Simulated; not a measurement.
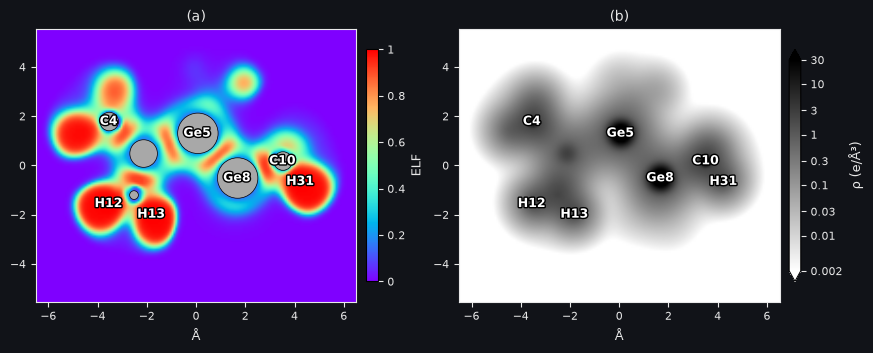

Figure. C₈H₂₄Ge₃ (SMILES [CH3][Ge]([CH3])([CH3])[Ge]([CH3])([CH3])[Ge]([CH3])([CH3])[CH3]). (a) electron localisation function; (b) electron density on the plane of atoms Ge8, C10 and H31. Grey discs cover the atomic cores in the ELF map.

Geometry: r2SCAN-D4/def2-SVP.

All numbers below come from an electronic-structure code, RKS PBE0-D4/def2-SVP.

```xyz
35

C     1.9039   -0.8244    1.9860
Ge    2.0159   -0.1354    0.1471
C     2.4287   -1.6394   -1.0500
C     3.5037    1.1493    0.0630
Ge   -0.0814    0.9081   -0.4997
C    -0.2253    2.6919    0.3351
C    -0.1210    1.1655   -2.4572
Ge   -1.9614   -0.4706    0.1861
C    -1.6191   -2.3613   -0.2346
C    -3.6130    0.0733   -0.7342
C    -2.2525   -0.3139    2.1243
H     2.8676   -1.2654    2.2886
H     1.1301   -1.6040    2.0664
H     1.6556   -0.0206    2.6968
H     1.6283   -2.3952   -1.0254
H     2.5428   -1.2942   -2.0895
H     3.3702   -2.1236   -0.7433
H     3.6242    1.5490   -0.9560
H     3.3320    1.9957    0.7462
H     4.4467    0.6580    0.3535
H    -0.1995    2.6178    1.4332
H     0.6095    3.3343    0.0125
H    -1.1689    3.1805    0.0442
H    -0.0524    0.2014   -2.9842
H     0.7213    1.7970   -2.7817
H    -1.0585    1.6587   -2.7597
H    -0.7416   -2.7335    0.3172
H    -2.4879   -2.9789    0.0460
H    -1.4316   -2.5009   -1.3109
H    -3.8630    1.1224   -0.5114
H    -4.4556   -0.5579   -0.4074
H    -3.5082   -0.0308   -1.8254
H    -1.3569   -0.6244    2.6846
H    -3.0941   -0.9536    2.4365
H    -2.4887    0.7249    2.4033
```

### What does the map show?

- The section cuts through C, Ge and H sites.
- C–Ge (1.97 Å): ρ at the midpoint is about 0.86 e/Å³; the ELF peaks at about 0.95 in the valence shell of C, 0.7 Å from its nucleus, and is about 0.70 at the midpoint.
- Ge–Ge (2.43 Å): ρ at the midpoint is about 0.58 e/Å³; the ELF peaks at about 0.85 between the atoms, as expected for a covalent bond.
- C–H (1.10 Å): ρ at the midpoint is about 1.8 e/Å³; the ELF climbs to about 1 towards the hydrogen, as it does in any bond to H: an ordinary covalent bond to hydrogen.

Timing: the PBE0-D4/def2-SVP single point behind this (35 atoms in its input) took 26 s of wall time on 4 threads of Arm Neoverse V1. Launch command: `dft run in.yaml --threads 4 --pin off --events-out ev --progress --plain --max-ram 6963MiB`. The host was shared, so the time is rough. The program was a development build.
